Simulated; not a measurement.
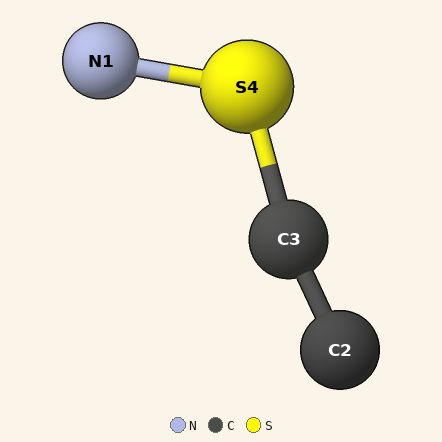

The atoms are numbered. The species is neutral and a spin doublet. The geometry was computed by an optimisation with PBE-D4/def2-SVP. No frequency run is at hand to confirm it as a minimum.

### Describe the coordination of atom 4.

S4 has 2 neighbours (N1 at 1.55, C3 at 1.66 Å); the arrangement is bent.

The calculation behind this (4 atoms in its input) took 10 s of wall time on 2 threads of Arm Neoverse V2. The host was shared, so the time is rough. The program was a development build.
